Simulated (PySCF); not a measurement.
# Run report: C6H14O3, NMR shielding calculation

The run: NMR shielding calculation of C6H14O3 (diglyme), SMILES COCCOCCOC. Method and program: GIAO B3LYP/6-31G* NMR shielding, non-relativistic, gas phase (PySCF 2.14.0).

The geometry comes from this level: GFN2-xTB. Figures and captions count atoms from 1; the log counts them from 0 in places.

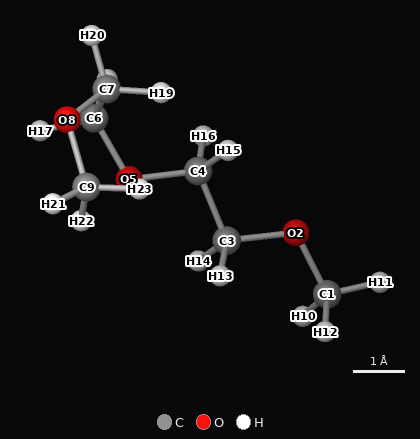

Fig. 1: The input geometry (ball-and-stick view, seen at a tilt; atoms are numbered from 1 in the order of the input). Bond lengths as drawn: C–C 1.52 to 1.54 Å, C–H 1.09 to 1.10 Å and C–O 1.40 to 1.41 Å.

Key numbers

```json
{"quantity": "outcome", "value": "converged"}
{"quantity": "total energy", "value": "−462.675169 hartree"}
{"quantity": "HOMO", "value": "−6.34 eV"}
{"quantity": "LUMO", "value": "2.27 eV"}
{"quantity": "dipole moment", "value": "1.44 D"}
{"quantity": "isotropic shielding, C", "value": "116.7 to 135.2 ppm"}
{"quantity": "isotropic shielding, O", "value": "298.3 to 317.7 ppm"}
{"quantity": "isotropic shielding, H", "value": "28.1 to 29.3 ppm"}
{"quantity": "hardware", "value": "1 CPU thread, shared host"}
{"quantity": "wall time", "value": "18 s"}
{"quantity": "peak memory", "value": "0.85 GiB"}
```

The input
```
{"job": {"xc": "B3LYP", "basis": "6-31G*", "kind": "nmr", "pop": false}, "charge": 0, "multiplicity": 1}
C      3.916555    -0.491331     0.945372
O      2.769516     0.310040     0.818740
C      1.814088    -0.238168    -0.056566
C      0.622406     0.710558    -0.122512
O     -0.340854     0.141737    -0.977767
C     -1.467465     0.957038    -1.221736
C     -2.519953     0.957694    -0.098185
O     -3.389587    -0.145719    -0.136970
C     -2.784329    -1.368594     0.217343
H      4.419804    -0.621586    -0.020561
H      4.581034     0.025466     1.634413
H      3.668504    -1.481244     1.347948
H      1.476631    -1.222886     0.300728
H      2.236125    -0.368884    -1.064106
H      0.231697     0.859378     0.893134
H      0.950450     1.687545    -0.506991
H     -1.928793     0.554345    -2.127559
H     -1.146226     1.990740    -1.412127
H     -2.021383     1.017408     0.880639
H     -3.163886     1.831869    -0.220450
H     -3.569408    -2.120626     0.167561
H     -1.974985    -1.632808    -0.468724
H     -2.384693    -1.324985     1.238455
```

The first line tells a small driver script what to run in PySCF; the rest is the geometry in Å.

Launch command:
```bash
OMP_NUM_THREADS=1 python <driver script> task.json out
```

Log
```
coarse grid: 18456 points
cycle   1  E = -462.5830592100  dE =  9.895e-01  |g| = 9.235e-01  |ddm| = 4.160e+00
cycle   2  E = -462.3590026546  dE =  2.241e-01  |g| = 1.434e+00  |ddm| = 2.392e+00
cycle   3  E = -462.7479662981  dE = -3.890e-01  |g| = 9.886e-02  |ddm| = 1.574e+00
cycle   4  E = -462.7496838526  dE = -1.718e-03  |g| = 4.167e-02  |ddm| = 1.074e-01
cycle   5  E = -462.7500959575  dE = -4.121e-04  |g| = 1.009e-02  |ddm| = 4.488e-02
cycle   6  E = -462.7501120432  dE = -1.609e-05  |g| = 4.381e-03  |ddm| = 1.043e-02
cycle   7  E = -462.7501156477  dE = -3.605e-06  |g| = 4.122e-04  |ddm| = 3.747e-03
final grid: 176080 points
cycle   8  E = -462.6751517288  dE = -3.498e-05  |g| = 8.358e-03  |ddm| = 2.284e-02
cycle   9  E = -462.6751444762  dE =  7.253e-06  |g| = 1.043e-02  |ddm| = 1.574e-02
cycle  10  E = -462.6751688522  dE = -2.438e-05  |g| = 1.311e-03  |ddm| = 7.927e-03
cycle  11  E = -462.6751691859  dE = -3.337e-07  |g| = 1.707e-04  |ddm| = 1.372e-03
cycle  12  E = -462.6751691914  dE = -5.511e-09  |g| = 3.702e-05  |ddm| = 1.881e-04
cycle  13  E = -462.6751691917  dE = -2.326e-10  |g| = 1.894e-05  |ddm| = 4.970e-05
```

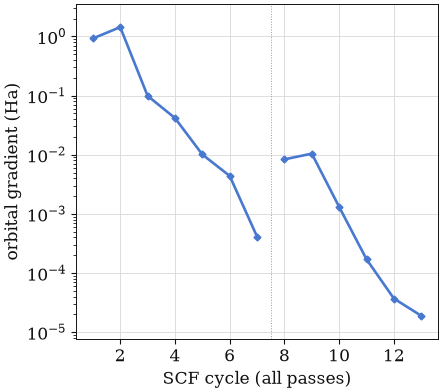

Fig. 2: Convergence of the self-consistent field: orbital gradient against the SCF cycle. The dotted line marks the change from a coarse to the final integration grid. The first 7 cycles use a coarse grid, the final grid takes over at cycle 8, and the field converges after 13 cycles in all.

```
converged SCF energy = -462.6751691917

GIAO shielding tensors (ppm)
atom      isotropic    diamagn.    paramagn.     s11        s22        s33       span
  0 C      133.808     241.009    -107.201    105.081    109.361    186.982     81.901
  1 O      317.660     391.068     -73.409    301.311    317.072    334.595     33.284
  2 C      120.734     247.060    -126.326     90.923    101.449    169.831     78.907
  3 C      124.096     245.022    -120.926     90.186    113.518    168.583     78.397
  4 O      298.267     393.086     -94.819    270.529    298.419    325.852     55.323
  5 C      116.660     240.513    -123.853     91.077    106.919    151.983     60.906
  6 C      126.740     245.158    -118.419    105.359    108.840    166.020     60.661
  7 O      304.732     382.438     -77.706    266.557    307.642    339.998     73.441
  8 C      135.207     247.833    -112.626    107.298    114.660    183.662     76.364
  9 H       29.149      27.637       1.512     25.754     26.989     34.705      8.951
 10 H       28.722      27.868       0.854     24.982     26.482     34.703      9.721
 11 H       29.149      28.199       0.950     25.730     27.129     34.587      8.857
 12 H       28.891      32.652      -3.760     25.723     28.962     31.988      6.265
 13 H       28.834      31.671      -2.838     25.665     29.313     31.522      5.857
 14 H       28.363      32.416      -4.053     24.044     29.267     31.779      7.735
 15 H       29.193      31.181      -1.988     26.036     28.898     32.644      6.608
 16 H       28.103      29.511      -1.407     24.280     27.486     32.542      8.262
 17 H       28.892      29.746      -0.853     24.155     29.455     33.067      8.912
 18 H       28.551      30.797      -2.245     24.049     29.977     31.627      7.578
 19 H       29.003      28.741       0.262     24.041     29.149     33.820      9.779
 20 H       28.908      29.367      -0.460     25.073     27.119     34.531      9.458
 21 H       28.339      31.373      -3.034     23.917     28.931     32.168      8.251
 22 H       29.296      31.045      -1.748     26.214     27.854     33.821      7.607
```

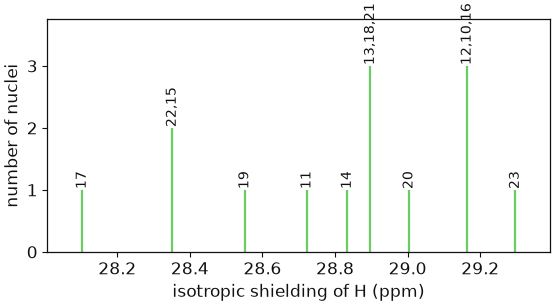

Fig. 3: Isotropic shieldings of the hydrogen nuclei in this fixed geometry, labelled by atom number; shielding grows to the right, so chemical shift grows to the left. The least shielded is H17 (28.1 ppm), the most shielded H23 (29.3 ppm).

Hardware used: one thread of Arm Neoverse V2. The machine was shared with other jobs.
